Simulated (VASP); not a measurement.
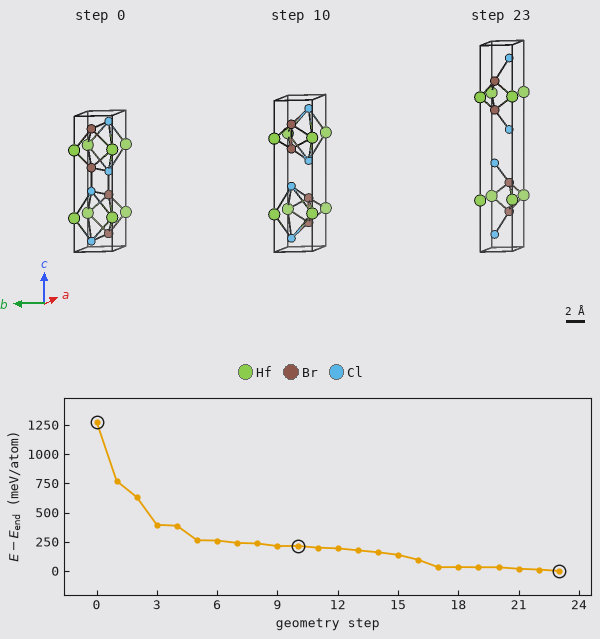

Frames of a relaxation of a crystal of HfBr2Cl2 (a generated structure, set up in P6_3/mmc), marked on the history of the run. The picture is a ball-and-stick view of the cell of the calculation, seen from a free direction.

The run lets cell and atoms move.

Method: VASP 6.6.1, Kohn-Sham DFT of a periodic cell, PBE, VASP PAW PBE potentials, recommended.

Input file:
```
SYSTEM = HfBr2Cl2
  ALGO = Fast
  EDIFF = 1E-4
  EDIFFG = -0.08
  ENCUT = 520
  GGA = PE
  IBRION = 2
  ISIF = 3
  ISMEAR = 0
  LASPH = .True.
  LCHARG = .False.
  LREAL = Auto
  LWAVE = .False.
  NELM = 60
  NSW = 24
  PREC = Normal
  SIGMA = 0.15
```

Command:
```bash
cat potpaw_PBE.64/Hf_pv/POTCAR potpaw_PBE.64/Br/POTCAR potpaw_PBE.64/Cl/POTCAR > POTCAR
mpirun -np 1 vasp_std > vasp.out
```

What happens along the run?

The relaxation stopped without meeting its thresholds, so the last structure isn't shown to be converged. After 23 geometry steps the energy has fallen by 1278 meV per atom. The largest force component goes from 4.9 to 0.81 eV/Å. Pressure: 6.65 GPa at the start and −0.81 GPa at the end. The largest moves relative to the cell, 1.71 Å, are those of Br atoms. By element the largest moves are Br 1.71 Å, Cl 0.25 Å. Hf stays in place. The drawn cell changes as follows: a = b 4.323 → 3.636 Å (−15.9 %), c 15.376 → 23.376 Å (+52.0 %); the volume changes by +7.6 %. Near-neighbour distances that change, for instance: Br–Cl 2.662 → 6.006 Å, Br–Br 4.397 → 3.271 Å, Cl–Hf 3.772 → 4.559 Å, Br–Hf 3.326 → 2.661 Å. Bonds break, among them: Br–Cl (2.66 → 6.01 Å). Among the angles between lasting bonds that change: Br–Hf–Br 82.8° → 75.8°, Br–Hf–Br 81.1° → 86.2°, Hf–Br–Hf 81.1° → 86.2°. The space group stays P6_3/mmc (No. 194). It ran on 1 thread of Intel(R) Xeon(R) Platinum 8488C (Sapphire Rapids), with other jobs on the host. From step 0 to 10: Br atoms move most (1.07 Å), volume +10.8 %, energy −1064 meV per atom. From step 10 to 23: Br atoms move most (0.25 Å), volume −3.0 %, energy −214 meV per atom.

```csv
step,"E − E(0), meV/atom","largest force component, eV/Å","pressure, GPa","volume, Å³/atom"
0,0.00,4.8796,6.65,24.884
1,-507.68,3.6724,-3.27,28.736
2,-645.86,2.1894,-6.98,32.152
3,-883.34,1.4176,-2.97,27.923
4,-890.41,0.9717,-4.05,28.434
5,-1015.10,0.2687,3.00,24.503
6,-1017.38,0.1931,2.17,24.875
7,-1038.01,0.6497,0.61,25.799
8,-1042.60,0.9120,-0.42,26.393
9,-1064.81,0.6084,-0.76,26.712
10,-1063.91,1.8137,-0.09,27.582
11,-1078.43,0.6714,-0.50,27.185
12,-1084.63,0.7504,-0.46,27.255
13,-1101.35,0.9916,-0.07,27.414
14,-1118.19,1.8784,1.41,27.518
15,-1139.54,1.6966,0.65,27.761
16,-1182.16,1.3458,-0.04,28.188
17,-1246.11,0.7054,-2.72,28.738
18,-1244.73,0.2060,-3.31,28.817
19,-1246.31,0.5774,-2.77,28.767
20,-1246.29,0.6832,-2.67,28.753
21,-1259.50,0.5473,-2.72,28.178
22,-1265.77,0.3408,-2.53,27.604
23,-1277.86,0.8126,-0.81,26.765
```

Timing: the PBE cell relaxation behind this (10 atoms in its input) lasted 7.2 min of wall time on one MPI rank of Intel Xeon Platinum 8488C (Sapphire Rapids). The machine was shared, so the time is rough.
